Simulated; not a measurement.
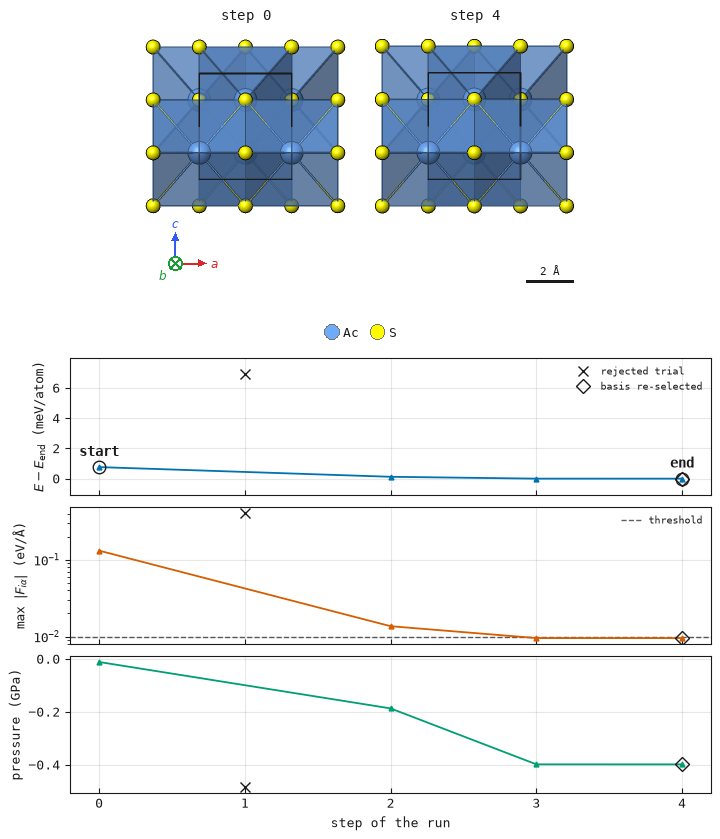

First and last geometry of a relaxation of crystalline AcS (built on the CrB type), with the history of the run. The picture is a polyhedral view of the conventional cell (2 times the calculation's cell), seen along the b axis. Lengths and directions refer to the drawn axes.

All numbers below come from DFT PBEsol, scalar-relativistic, plane waves, PAW.

Input file:
```yaml
crystal:
  lattice:
    - [1.9694793422, -5.9674657182, 0.0]
    - [1.9694793422, 5.9674657182, 0.0]
    - [0.0, 0.0, 4.5158844175]
  atoms:
    - { symbol: Ac, position: [0.8656704213, 0.1343295787, 0.25] }
    - { symbol: Ac, position: [0.1343295787, 0.8656704213, 0.75] }
    - { symbol: S, position: [0.6142167124, 0.3857832876, 0.25] }
    - { symbol: S, position: [0.3857832876, 0.6142167124, 0.75] }
basis:
  ecutwfc: 600
  ecutrho_ratio: 5
kpoints:
  mp_grid: { grid: [8, 8, 8] }
hamiltonian:
  xc: pbesol
scf:
  occupations: { method: gaussian, width: 0.05 }
output:
  forces: true
  stress: true
  eigenvalues: true
relax:
  f_tol: 0.01
  max_steps: 40
  cell: { stress_tol: 0.1, fix: [volume] }
```

### Did the run converge, and what did it change?

It converged. After 2 accepted moves (4 points after the start) the energy has fallen by 0.8 meV per atom. The largest force component goes from 0.13 to 0.0095 eV/Å. The pressure goes from −0.01 to −0.40 GPa. The line search rejected the trial step at point 1 of the run. The SCF was repeated once at an unchanged geometry on a basis and grid sized afresh for the cell, which shifted the energy by less than 0.05 meV per atom at most. The largest moves relative to the cell, 0.023 Å, are those of Ac1 and Ac2. Ac1 goes along −b. Largest moves by element: Ac 0.023 Å, S 0.001 Å. The drawn cell changes at constant volume: a 3.939 → 3.934 Å (−0.1 %), b 11.935 → 11.876 Å (−0.5 %), c 4.516 → 4.544 Å (+0.6 %). Some distances before and after: Ac1–S3 3.561 → 3.528 Å, Ac1–S3 (another image) 3.001 → 3.010 Å, Ac1–S4 3.006 → 3.013 Å. The space group stays Cmcm (No. 63).

Run time: the PBEsol fixed-volume relaxation behind this (4 atoms in its input) took 81 s of wall time on 4 threads (processor not recorded). The program was a development build.
